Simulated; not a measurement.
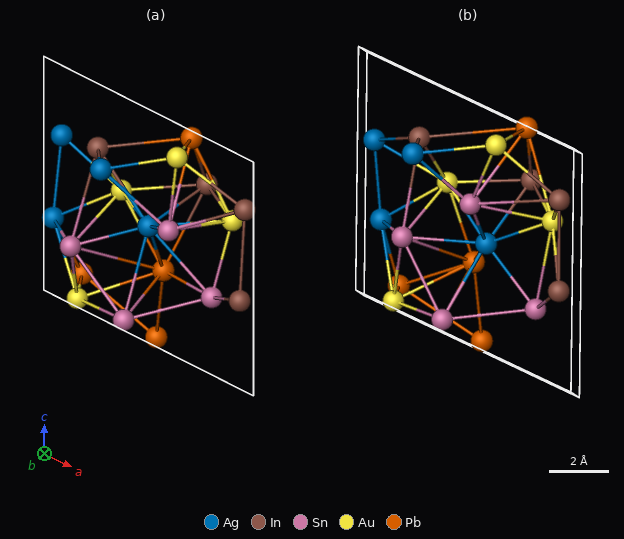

The structure of solid InAgSnPbAu (a generated structure, set up in P1) (coarse preliminary run) before (left) and after (right) a relaxation, at one scale.

Style: ball-and-stick. Shown: the cell of the calculation, reduced to other axes (origin shifted), along the b axis. Lengths and directions refer to the drawn axes.

Case: elements placed on the fcc lattice at random, relaxed further on a centred mesh.

The calculation used an electronic-structure code, DFT PBE, scalar-relativistic, plane waves, PAW. Settings: plane-wave cutoff 420 eV; k-point mesh 3 × 3 × 3; occupations gaussian; smearing width 0.1 eV; no spin polarisation; cell and atoms relaxed; force threshold 0.04 eV/Å; at most 25 steps.

**Summarise the run.**

Over 15 accepted moves (17 points after the start) the energy falls by 16.3 meV per atom. The largest force component goes from 0.22 to 0.031 eV/Å. The pressure goes from 0.31 to 0.03 GPa. The line search rejected the trial step at point 11 of the run. The SCF was repeated once at an unchanged geometry on a basis and grid sized afresh for the cell, which shifted the energy by 0.1 meV per atom at most. An Ag atom moves most relative to the cell: 1.04 Å along [2 1 −1]. Largest moves by element: Ag 1.04 Å, Sn 1.02 Å, Pb 0.75 Å, Au 0.55 Å, In 0.23 Å. The volume changes by +1.9 %, with a 8.189 → 8.237 Å (+0.6 %), b 8.536 → 8.082 Å (−5.3 %), c 8.964 → 9.254 Å (+3.2 %), α 116.5° → 116.7°, β 108.7° → 108.8°, γ 99.9° → 94.6°. Some distances before and after: Ag–In 3.208 → 4.360 Å, Pb–Sn 3.686 → 4.523 Å, Ag–Sn 3.290 → 4.032 Å, Pb–Sn 3.439 → 4.142 Å. Bond angles that change, for instance: Ag–Sn–Ag 84.8° → 140.7°, Ag–Sn–Pb 152.2° → 117.4°, Au–Sn–Pb 133.1° → 101.3°. The space group stays P1 (No. 1). Cost: 8.2 min on 4 threads of Intel(R) Xeon(R) 6975P-C (Granite Rapids) (shared host), peak memory 2.8 GiB.
